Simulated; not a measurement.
## Stack of Nb2NF2 MXene under Ta2N(OH)2 MXene, shifted by two thirds of the diagonal in a perpendicular field

Aim: how the stack of Nb2NF2 MXene under Ta2N(OH)2 MXene, shifted by two thirds of the diagonal screens a field along its normal, and what the field does to its bands. A positive field points along +c.

Method: plane-wave DFT, LDA, built-in PAW, in the first sound run; inputs show where later runs differ.

**1. Set-up**

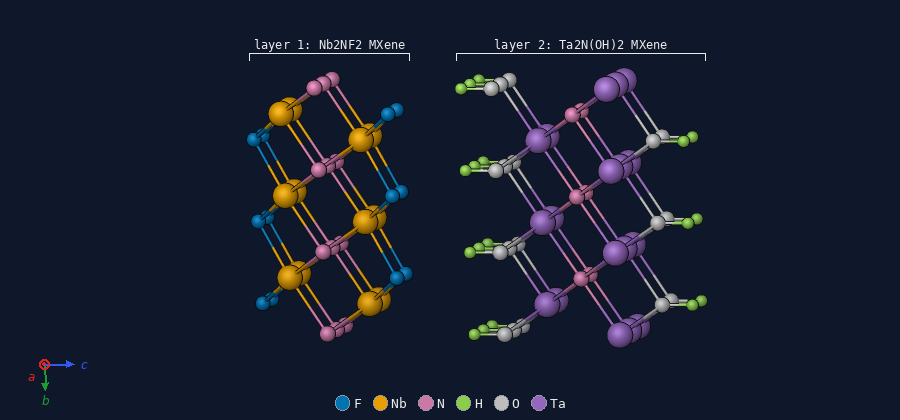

Start, viewed from the side, with the c axis across the page; fluorine blue, niobium orange, nitrogen pink, hydrogen green, oxygen light grey, tantalum purple. 2×3×1 cells are drawn. Some periodic images of atoms are drawn too.

The cell holds 12 atoms: 2 F, 2 Nb, 2 N, 2 H, 2 O and 2 Ta. Cell: a = 3.117 Å, b = 3.117 Å, c = 58.637 Å, α = 90.0°, β = 90.0°, γ = 120.0°. Regions: layer 1: Nb2NF2 MXene, 5 atoms (2 F, 2 Nb and 1 N); layer 2: Ta2N(OH)2 MXene, 7 atoms (2 H, 2 O, 2 Ta and 1 N). Vacuum lies along c.

**2. Relaxing the slab**

The starting cell is a guess, so the in-plane lattice and the atoms are relaxed first, with the slab cut off from its images along the normal.

input.yaml reads:

```yaml
crystal:
  lattice:
    - [3.116828, 0.0, 0.0]
    - [-1.558414, 2.6992522272, 0.0]
    - [0.0, 0.0, 58.6372458392]
  atoms:
    - { symbol: F, position: [0.3333333333, 0.6666666667, 0.3820097564] }
    - { symbol: Nb, position: [0.6666666667, 0.3333333333, 0.3992830298], spin: 1.0 }
    - { symbol: "N", position: [0.0, 0.0, 0.4200023071] }
    - { symbol: Nb, position: [0.3333333333, 0.6666666667, 0.4407215843], spin: 1.0 }
    - { symbol: F, position: [0.6666666667, 0.3333333333, 0.4579948577] }
    - { symbol: H, position: [0.0, 0.0, 0.5006298752] }
    - { symbol: O, position: [0.0, 0.0, 0.5173428021] }
    - { symbol: Ta, position: [0.3333333333, 0.6666666667, 0.5380827114], spin: 1.0 }
    - { symbol: "N", position: [0.6666666667, 0.3333333333, 0.5593100594] }
    - { symbol: Ta, position: [0.0, 0.0, 0.5805374074], spin: 1.0 }
    - { symbol: O, position: [0.3333333333, 0.6666666667, 0.6012773168] }
    - { symbol: H, position: [0.3333333333, 0.6666666667, 0.6179902436] }
  periodic: [true, true, false]
magnetization:
  spin_polarized: true
kpoints:
  mp_grid: { grid: [12, 12, 1] }
hamiltonian:
  xc: lda
scf:
  occupations: { method: fermi_dirac, width: 0.05 }
  convergence: { dr2_threshold: 1.0e-09 }
relax:
  f_tol: 0.004
  max_steps: 90
  cell: {}
output:
  write_potential: true
  write_density: true
  volumetric_format: npy
```

Run with:

```
> dft run input.yaml --threads 4 --pin off --max-ram 12288MiB --backend cpu --events-out ev --progress --plain --runs-dir out
```

Numbers of over 12 decimals in the logs are rounded to 6 here.

The log of the run:

```text
Warning: relax.cell: scf.convergence.dr2_threshold = 1e-9 eV is looser than the 2.11187930788e-10 eV advised for a relaxation that steers and ends on the stress (1e-10 eV for each atom of the cell: 12, times the square of relax.cell.stress_2d_tol = 0.05 N/m over 23.8 Å (the atoms' height at the walk's start and 5 Å past either face), 2.098e-2 GPa, over a crystal's default 0.05). What an SCF threshold leaves in a stress goes as its square root, and in the free energy as the threshold itself, and one threshold admits the most on a small cell: [figures from the program's tests cut] Set scf.convergence.dr2_threshold to 2.11187930788e-10 eV or tighter. [rest of the remark cut]
Engine: dft, x86_64-unknown-linux-gnu
Pseudopotentials: kind: paw
Pseudopotential: F, paw, valence charge 7, recommended cutoff 420 eV (normal), F.paw
Pseudopotential: Nb, paw, valence charge 13, recommended cutoff 420 eV (normal), Nb.paw
Pseudopotential: N, paw, valence charge 5, recommended cutoff 420 eV (normal), N.paw
Pseudopotential: H, paw, valence charge 1, recommended cutoff 420 eV (normal), H.paw
Pseudopotential: O, paw, valence charge 6, recommended cutoff 420 eV (normal), O.paw
Pseudopotential: Ta, paw, valence charge 13, recommended cutoff 420 eV (normal), Ta.paw
Functional definition: SPW92
  exchange = slater_x
  correlation = pw_c
Crystal: 12 atoms, lattice volume = 493.321 Å³
Basis set: ecut = 420 eV, 9579 PW (Γ)
Bands: 59, of which v1, the nominal top of the filled ones, is band 45 counted from 1 (44 counted from 0)
Symmetry: 6 space group operations
Space group: P3m1 (ITA 156), of the structure as read, at distance tolerance 7.9e-5 Å
Magnetic group: BNS 156.49 (UNI 1279), of the structure as read, at distance tolerance 7.9e-5 Å
k-points: 19 of 144 (time reversal used)
Non-local potential: F, projectors of the file, l = 0: 2, l = 1: 2, l = 2: 1
Non-local potential: Nb, projectors of the file, l = 0: 3, l = 1: 2, l = 2: 2, l = 3: 1
Non-local potential: N, projectors of the file, l = 0: 2, l = 1: 2, l = 2: 1
Non-local potential: H, projectors of the file, l = 0: 2, l = 1: 1
Non-local potential: O, projectors of the file, l = 0: 2, l = 1: 2, l = 2: 1
Non-local potential: Ta, projectors of the file, l = 0: 3, l = 1: 2, l = 2: 2, l = 3: 1
PAW form: soft (Blöchl's): semilocal exchange-correlation on the pseudo side does not see the compensation charge
PAW frozen core: F, regenerated for the run's functional, and the local potential with it (the file was generated under x = pbe(κ = 0.804, μ = 0.219515), c = pbe(β = 0.066725))
PAW frozen core: Nb, regenerated for the run's functional, and the local potential with it (the file was generated under x = pbe(κ = 0.804, μ = 0.219515), c = pbe(β = 0.066725))
PAW frozen core: N, regenerated for the run's functional, and the local potential with it (the file was generated under x = pbe(κ = 0.804, μ = 0.219515), c = pbe(β = 0.066725))
PAW frozen core: O, regenerated for the run's functional, and the local potential with it (the file was generated under x = pbe(κ = 0.804, μ = 0.219515), c = pbe(β = 0.066725))
PAW frozen core: Ta, regenerated for the run's functional, and the local potential with it (the file was generated under x = pbe(κ = 0.804, μ = 0.219515), c = pbe(β = 0.066725))
PAW one-centre angular grid: F, 110 points (default); XC on 64 Gauss nodes
PAW one-centre angular grid: Nb, 590 points (default); XC on 64 Gauss nodes
PAW one-centre angular grid: N, 110 points (default); XC on 64 Gauss nodes
PAW one-centre angular grid: H, 110 points (default); XC on 64 Gauss nodes
PAW one-centre angular grid: O, 110 points (default); XC on 64 Gauss nodes
PAW one-centre angular grid: Ta, 590 points (default); XC on 64 Gauss nodes
Starting moments: Σ|m| = 4 μB on 4 of 12 sites
Initial wavefunctions: pseudopotential atomic-orbital guess
Functional: x = slater, c = lda
SCF iter   1: F=—  HF=-31741.040796 eV  |F-HF|=—  |Δ(HF+E_count)|=         —  Δρ=3.96e-2 (↑3.96e-2 ↓3.59e-2)  dr2=4.48e1  dr2_m=2.09e-1  M=1.893 μB ∫|m|=1.932 μB  β_m=0.30  ethr=3.10e-3  ⟨swp⟩=14.1  Hψ=15685  notcnv=0  defer=8
Mixer restart at iter 1: flushing history
preconditioner: auto → LDOS  [metal: Δε(μ)=0.033 eV  Ē_g=11.130 eV  σ=0.050 eV  W_gap=0.16  n_scr=38 (ndim 8)  ℏωp=11.8 eV  f_vac=0.719  D(μ)=5.96/eV (n_scr^D=26)]
spin=Collinear: LDOS preconditioning applied to the charge; magnetization (m = ρ↑ − ρ↓) channel mixes plain (no charge-response kernel on spin).
SCF iter   2: F=—  HF=-31735.396884 eV  |F-HF|=—  |Δ(HF+E_count)|=    5.64e0  Δρ=2.67e-2 (↑2.67e-2 ↓2.41e-2)  dr2=2.14e1  dr2_m=1.16e-1  M=1.771 μB ∫|m|=1.808 μB  β_m=0.54  ethr=3.10e-3  ⟨swp⟩=4.2  Hψ=5084  notcnv=0  defer=126
SCF iter   3: F=—  HF=-31731.529525 eV  |F-HF|=—  |Δ(HF+E_count)|=    3.87e0  Δρ=7.75e-3 (↑7.75e-3 ↓6.51e-3)  dr2=1.19e1  dr2_m=2.42e-2  M=1.230 μB ∫|m|=1.250 μB  β_m=0.61  ethr=3.10e-3  ⟨swp⟩=8.1  Hψ=7178  notcnv=0  defer=133
SCF iter   4: F=—  HF=-31731.444693 eV  |F-HF|=—  |Δ(HF+E_count)|=   8.48e-2  Δρ=4.84e-3 (↑4.84e-3 ↓3.74e-3)  dr2=8.42e0  dr2_m=1.44e-2  M=1.099 μB ∫|m|=1.119 μB  β_m=0.74  ethr=3.10e-3  ⟨swp⟩=4.7  Hψ=3187  notcnv=0  defer=91
SCF iter   5: F=—  HF=-31731.352753 eV  |F-HF|=—  |Δ(HF+E_count)|=   9.19e-2  Δρ=1.70e-3 (↑1.70e-3 ↓1.32e-3)  dr2=1.30e0  dr2_m=3.39e-3  M=0.804 μB ∫|m|=0.821 μB  β_m=0.78  ethr=3.10e-3  ⟨swp⟩=5.0  Hψ=4076  notcnv=0  defer=103
SCF iter   6: F=—  HF=-31731.347312 eV  |F-HF|=—  |Δ(HF+E_count)|=   5.44e-3  Δρ=6.53e-4 (↑6.33e-4 ↓6.53e-4)  dr2=2.73e-2  dr2_m=9.20e-4  M=0.606 μB ∫|m|=0.619 μB  β_m=0.85  ethr=1.44e-3  ⟨swp⟩=4.1  Hψ=3210  notcnv=0  defer=98
SCF iter   7: F=—  HF=-31731.363245 eV  |F-HF|=—  |Δ(HF+E_count)|=         —  Δρ=1.07e-3 (↑1.02e-3 ↓1.07e-3)  dr2=6.07e-3  dr2_m=4.49e-3  M=0.347 μB ∫|m|=0.353 μB  β_m=0.85  ethr=3.03e-5  ⟨swp⟩=4.6  Hψ=5167  notcnv=0  defer=85
SCF iter   8: F=—  HF=-31731.362652 eV  |F-HF|=—  |Δ(HF+E_count)|=   5.92e-4  Δρ=5.88e-4 (↑5.88e-4 ↓5.84e-4)  dr2=5.17e-4  dr2_m=1.51e-3  M=0.245 μB ∫|m|=0.249 μB  β_m=0.92  ethr=6.74e-6  ⟨swp⟩=3.6  Hψ=4825  notcnv=0  defer=82
SCF iter   9: F=—  HF=-31731.363343 eV  |F-HF|=—  |Δ(HF+E_count)|=   6.91e-4  Δρ=3.28e-4 (↑3.11e-4 ↓3.28e-4)  dr2=5.62e-4  dr2_m=3.40e-4  M=0.133 μB ∫|m|=0.135 μB  β_m=0.90  ethr=5.74e-7  ⟨swp⟩=3.8  Hψ=5251  notcnv=0  defer=82
SCF iter  10: F=—  HF=-31731.363440 eV  |F-HF|=—  |Δ(HF+E_count)|=   9.69e-5  Δρ=1.62e-4 (↑1.61e-4 ↓1.62e-4)  dr2=1.07e-4  dr2_m=9.30e-5  M=0.067 μB ∫|m|=0.071 μB  β_m=0.91  ethr=5.74e-7  ⟨swp⟩=3.1  Hψ=4739  notcnv=0  defer=82
[...]
iter 1 solved again at ethr=4.71e-7 eV; its pass at ethr=3.10e-3 eV (dr2=4.24e-4 eV) is discarded
SCF iter   1: F=—  HF=-31734.054304 eV  |F-HF|=—  |Δ(HF+E_count)|=         —  Δρ=2.64e-5 (↑2.64e-5 ↓2.64e-5)  dr2=1.74e-6  dr2_m=5.07e-14  M=0.000 μB ∫|m|=0.000 μB  β_m=0.65  ethr=4.71e-7  ⟨swp⟩=6.9  Hψ=27012  notcnv=0
spin=Collinear: LDOS preconditioning applied to the charge; magnetization (m = ρ↑ − ρ↓) channel mixes plain (no charge-response kernel on spin).
SCF iter   2: F=—  HF=-31734.054789 eV  |F-HF|=—  |Δ(HF+E_count)|=   4.86e-4  Δρ=9.14e-6 (↑9.14e-6 ↓9.14e-6)  dr2=3.25e-7  dr2_m=6.03e-14  M=-0.000 μB ∫|m|=0.000 μB  β_m=0.52  ethr=1.93e-9  ⟨swp⟩=4.9  Hψ=6709  notcnv=0
SCF iter   3: F=—  HF=-31734.054978 eV  |F-HF|=—  |Δ(HF+E_count)|=   1.89e-4  Δρ=4.48e-6 (↑4.48e-6 ↓4.48e-6)  dr2=1.13e-7  dr2_m=6.33e-14  M=-0.000 μB ∫|m|=0.000 μB  β_m=0.66  ethr=3.61e-10  ⟨swp⟩=3.6  Hψ=3962  notcnv=0
SCF iter   4: F=—  HF=-31734.055092 eV  |F-HF|=—  |Δ(HF+E_count)|=   1.15e-4  Δρ=1.05e-6 (↑1.05e-6 ↓1.05e-6)  dr2=2.43e-8  dr2_m=9.06e-14  M=-0.000 μB ∫|m|=0.000 μB  β_m=0.64  ethr=1.26e-10  ⟨swp⟩=3.1  Hψ=3345  notcnv=0
SCF iter   5: F=—  HF=-31734.055109 eV  |F-HF|=—  |Δ(HF+E_count)|=   1.68e-5  Δρ=1.43e-7 (↑1.43e-7 ↓1.40e-7)  dr2=1.35e-9  dr2_m=4.21e-14  M=-0.000 μB ∫|m|=0.000 μB  β_m=0.74  ethr=2.70e-11  ⟨swp⟩=3.2  Hψ=3514  notcnv=0
SCF iter   6: F=-31734.055109 eV  HF=-31734.055109 eV  |F-HF|=2.06e-8  |Δ(HF+E_count)|=   1.42e-7  Δρ=8.16e-8 (↑8.03e-8 ↓8.16e-8)  dr2=4.45e-10  dr2_m=1.54e-14  M=-0.000 μB ∫|m|=0.000 μB  ethr=1.11e-12  ⟨swp⟩=18.6  Hψ=20342  notcnv=0
the starting moments were not kept: the SCF closed with an absolute magnetisation of 7.5e-8 μB, where they sum to 4 μB in size (4 sites). That is at most 0.1 of that sum. Measured as dr2_m measures the in/out step, that magnetisation stands 8.9e-16 eV from none, at or under the dr2_threshold of 1.0e-9 eV: it is no larger than a step whose dr2_m would equal this threshold.
SCF 22 converged in 6 iterations: F = -31734.055109 eV  dr2 = 4.45e-10
relax step  22: F+E_penalty+E_count = -31734.05510945 eV  Δ(F+E_penalty+E_count) = -3.128e-3 eV  max|allowed force component| = 5.625e-4 eV/Å  Δτ_max = 0.0000 Å  P = +0.021 N/m  Ω = 524.535 Å³  fix = [c, alpha, beta]  reactions: c +0.000 N/m  stress off target by 2.11e-2 N/m on what of the cell is left free  SCF on the basis re-selected at this cell (its energy is not comparable with the rows above)  (6 SCF iters)
basis re-selected at this cell: Δ(F+E_penalty+E_count) = -3.128e-3 eV, ΔP = +0.022 N/m vs the last step (what re-selecting the basis moved, of the pressure what is left beyond the Pulay correction that the steps carried, after the strain that the cell walked since its last selection, with what the two solves' SCF thresholds leave and, on support functions, any second-order correction that the steps lacked; it is no m [...]
WARN: The output density's exchange-correlation potential varies sharply where the density is thin. Do not read a vacuum level from v_tot or v_xc, or from such a field of the output density. On a cell that repeats whose density bears no net charge and no dipole along the vacuum's axis use v_es (v_loc + v_h of the components); under efield.dipole_correction with no amplitude use v_es + v_field, which holds any externa [...]
SCF converged after 6 iterations
Magnetization: -0.0000 μB (45.0000 up, 45.0000 down)
Absolute magnetization: 0.0000 μB (∫|ρ↑−ρ↓|, with the PAW one-centre terms)
Spin contamination: 0.0000 ħ² per cell (⟨S²⟩ above its minimum at these occupations)
Per-site moments (μB) at R_I (Å): [(4.371972740868371e-9, 0.927036), (-3.7904396988319224e-9, 0.874143), (4.488652122683787e-9, 0.863711), (-1.7772045175566082e-9, 0.863711), (4.5285156420111615e-9, 0.940554), (8.616220380286912e-11, 0.405926), (5.90535203701438e-9, 0.405926), (1.200355670644093e-9, 0.876368), (-2.4272544659662133e-9, 0.874823), (-1.192607127037629e-9, 0.874823), (9.405233390714244e-10, 0.407721), (3.714107302817496e-10, 0.407721)]
Free energy (F): -31734.055109 eV
Harris-Foulkes:  -31734.055109 eV  (|F-HF|=2.06e-8)
Internal energy: -31734.023717 eV  (E = F + TS)
E sigma→0 (E₀):  -31734.039413 eV
Entropy (-TS):   -0.031392 eV (-2.616 meV/atom)
Fermi energy:    -3.421656 eV
--- Per-component energies (eV) ---
  E_band       = -2194.992554
  E_kinetic    = 2591.205421
  E_local      = -845531.934177  (includes V_loc(G=0)·N_el)
  E_nonlocal   = 641.944652
  E_hartree    = 421107.975663
  E_xc         = -1223.451553
  E_vxc        = -1401.265395  (∫ρ·V_xc dr)
  E_paw        = -23138.060606  (= ΣΔE_a)
  E_vpaw       = -710.913829  (= ΣTr[D̂ρ^β])
  E_aug_tail   = 0.007390  (compensation charges beyond the density's cutoff)
  E_ewald      = 413816.339863
  E_core_change = 1.949629  (= ΣΔE_core)
  E_smearing   = -0.031392  (= −TS)
  E_closure    = 0.000000  (closes the sum)
  Σ components = -31734.055109   (vs F -31734.055109, Δ=0.00e0)
--- Forces (eV/Å), atoms counted from 1 ---
  atom   1  F      0.00000000    -0.00000000     0.00045342
  atom   2  Nb    -0.00000000     0.00000000    -0.00003372
  atom   3  N      0.00000000     0.00000000     0.00027651
  atom   4  Nb     0.00000000    -0.00000000     0.00001498
  atom   5  F     -0.00000000     0.00000000     0.00020642
  atom   6  H      0.00000000    -0.00000000     0.00041271
  atom   7  O      0.00000000    -0.00000000     0.00000705
  atom   8  Ta    -0.00000000     0.00000000     0.00024802
  atom   9  N      0.00000000     0.00000000     0.00025268
  atom  10  Ta     0.00000000    -0.00000000    -0.00037438
  atom  11  O      0.00000000     0.00000000     0.00047111
  atom  12  H      0.00000000     0.00000000     0.00032319
  max |Σ_I F_I| component: 2.26e-3 eV/Å
--- 2D stress c σ (N/m, compression-positive) ---
        0.021100      -0.000000      -0.000000
        0.000000       0.021100      -0.000000
       -0.000000      -0.000000       0.000000
  P = ½ c Tr σ = 0.0211 N/m
--- Band table (eV; the first three rows and the last of 38) ---
  k-point 0 ↑: bands = [... 41 lower, -5.9021, -5.7411, -5.7411, -4.2198, -3.8877, -3.7368, -3.5343, -3.4098, ... 10 higher]
  k-point 1 ↑: bands = [... 41 lower, -5.9111, -5.7691, -5.5475, -4.0563, -3.7970, -3.6582, -3.3707, -3.1385, ... 10 higher]
  k-point 2 ↑: bands = [... 41 lower, -6.3165, -5.3935, -5.0507, -3.9509, -3.9183, -3.4050, -3.1207, -2.9242, ... 10 higher]
  k-point 18 ↓: bands = [... 41 lower, -5.1266, -5.0574, -4.9534, -4.9312, -4.3876, -1.9057, -1.7234, -1.5996, ... 10 higher]
  the weakly bound empty levels are not read free of the cell's end (no_gap_told)
--- Relaxed structure (20 steps of the walk, 18 accepted, 2 SCFs on fresh bases) ---
  F+E_penalty+E_count = -31734.05510945 eV   max|allowed force component| = 5.625e-4 eV/Å   (the final SCF, on the basis selected at the relaxed cell)
  cell:  # Å, volume = 524.5351 Å³
    - [3.213921, 0, 0]
    - [-1.606960, 2.783337, 0]
    - [0, 0, 58.6372458392]
  atoms:
    - { symbol: F, position: [0.333333, 0.666667, 0.392949] }
    - { symbol: Nb, position: [0.666667, 0.333333, 0.414571] }
    - { symbol: N, position: [2.3354786056965093e-17, -1.7989724937592823e-17, 0.432027] }
    - { symbol: Nb, position: [0.333333, 0.666667, 0.448571] }
    - { symbol: F, position: [0.666667, 0.333333, 0.472656] }
    - { symbol: H, position: [-3.7217225030427466e-17, -1.7989724937611562e-17, 0.495254] }
    - { symbol: O, position: [-3.6976034214147475e-17, -1.7989724937611568e-17, 0.512036] }
    - { symbol: Ta, position: [0.333333, 0.666667, 0.532955] }
    - { symbol: N, position: [0.666667, 0.333333, 0.550600] }
    - { symbol: Ta, position: [-6.175277067065645e-17, -1.7989724937611512e-17, 0.568114] }
    - { symbol: O, position: [0.333333, 0.666667, 0.589297] }
    - { symbol: H, position: [0.333333, 0.666667, 0.606153] }
```

The job ended after 13 min (4 threads of Intel Xeon Platinum 8375C at 2.90GHz (Ice Lake), shared host; peak memory 1.6 GiB; 49 min of CPU time).

The steps of the relaxation:

```
step  energy less that of the first step (eV)  largest force component (eV/Å)  volume (Å³)
   1                                   0.0000                          5.9967       493.32
   2                                  -2.0333                          1.5463       489.17
   3                                  -1.7558                          3.8654       518.13
   4                                  -2.4568                          0.3939       512.79
   5                                  -2.4959                          0.3094       517.97
   6                                  -2.5254                          0.2149       520.74
   7                                  -2.5737                          0.2175       521.80
   8                                  -2.6203                          0.2501       522.64
   9                                  -2.6331                          0.3153       522.44
  10                                  -2.6375                          0.0658       522.40
  11                                  -2.6374                          0.0674       522.45
  12                                  -2.6383                          0.0366       522.25
  13                                  -2.6392                          0.0104       521.97
  14                                  -2.6391                          0.0048       522.07
  15                                  -2.6391                          0.0085       522.13
  16                                  -2.6391                          0.0035       522.13
 17*                                  -2.6901                          0.0057       522.13
  18                                  -2.6858                          0.0852       525.90
  19                                  -2.6885                          0.0060       524.49
  20                                  -2.6885                          0.0050       524.54
  21                                  -2.6885                          0.0006       524.54
 22*                                  -2.6916                          0.0006       524.54
```

Relaxation steps marked * repeat the geometry before them on a plane-wave basis chosen anew for their cell, so energy and pressure can jump there. Relaxation steps 3, 11 were tried and not accepted.

The run keeps the 6 symmetry operations that it works with, so distortions that break them were not tested.

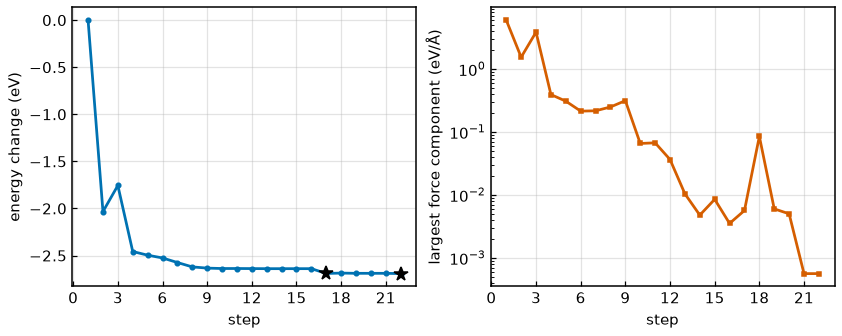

Energy and largest force along the relaxation. Stars mark steps on a basis chosen anew.

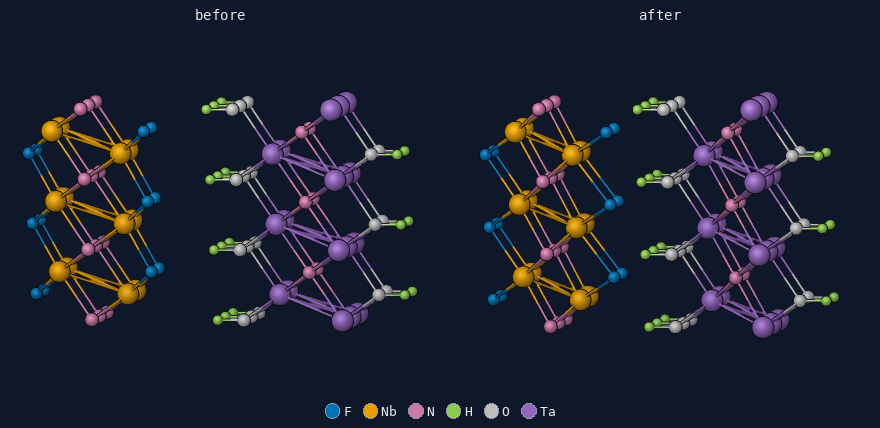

The structure before and after the relaxation, drawn at the same scale.

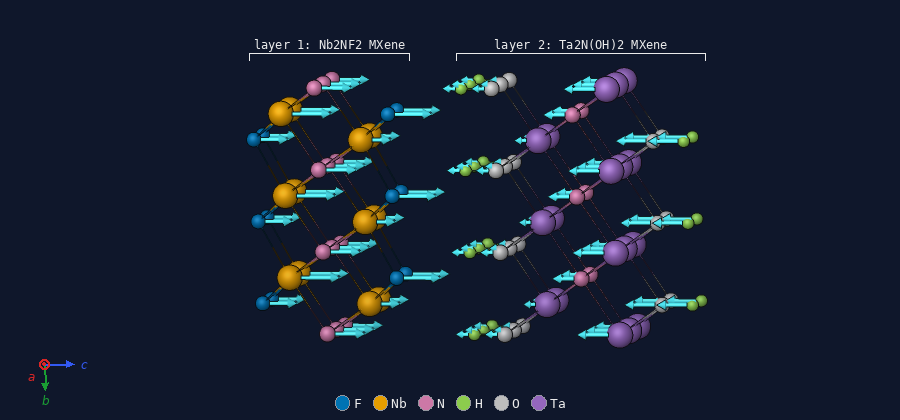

Displacements in the relaxation, exaggerated, measured against the changing cell; the longest in the cell stands for 0.90 Å. 2×3×1 cells are drawn. Some periodic images of atoms are drawn too.

| cell as run | before | after | change |
| --- | --- | --- | --- |
| a (Å) | 3.117 | 3.214 | +3.1 % |
| b (Å) | 3.117 | 3.214 | +3.1 % |

The atoms that moved most (Å, along periodic axes as changes of fractional coordinates times the final cell, across vacuum about the mean position):

```csv
atom,dx,dy,dz,length
Nb2,0.000,0.000,0.896,0.896
F5,0.000,0.000,0.860,0.860
Ta10,0.000,0.000,-0.729,0.729
N3,0.000,0.000,0.705,0.705
O11,0.000,0.000,-0.703,0.703
H12,0.000,0.000,-0.694,0.694
F1,0.000,0.000,0.641,0.641
N9,0.000,0.000,-0.511,0.511
```

The relaxed structure:

```cif
data_structure
_symmetry_space_group_name_H-M 'P 1'
_symmetry_Int_Tables_number 1
_cell_length_a 3.2139
_cell_length_b 3.2139
_cell_length_c 58.6372
_cell_angle_alpha 90.000
_cell_angle_beta 90.000
_cell_angle_gamma 120.000
_cell_volume 524.54
loop_
_atom_site_label
_atom_site_type_symbol
_atom_site_fract_x
_atom_site_fract_y
_atom_site_fract_z
_atom_site_occupancy
F1 F 0.33333 0.66667 0.39295 1
Nb2 Nb 0.66667 0.33333 0.41457 1
N3 N 0.00000 0.00000 0.43203 1
Nb4 Nb 0.33333 0.66667 0.44857 1
F5 F 0.66667 0.33333 0.47266 1
H6 H 0.00000 0.00000 0.49525 1
O7 O 0.00000 0.00000 0.51204 1
Ta8 Ta 0.33333 0.66667 0.53295 1
N9 N 0.66667 0.33333 0.55060 1
Ta10 Ta 0.00000 0.00000 0.56811 1
O11 O 0.33333 0.66667 0.58930 1
H12 H 0.33333 0.66667 0.60615 1
```

Numbers from this step:

```yaml
energy_at_zero_smearing: -31734.0394 eV
```

The lattice constant a goes from 3.117 to 3.214 Å.

(Part 1 of 4 ends here.)

[Logs are printed without paths, hosts, clocks, repeated set-up lines and the standing remarks that a program may print on its own settings, such as how far it seeks lower states.]

[Hosts, paths, dates, database ids (printed as entryN), source tags and the programs' standing remarks are cut or masked in the printed files.]

[Maps of the electrostatic potential energy from the program leave out the sawtooth potential of an applied field or a dipole correction, so their vacuum need not be flat; planar profiles and work functions include it.]
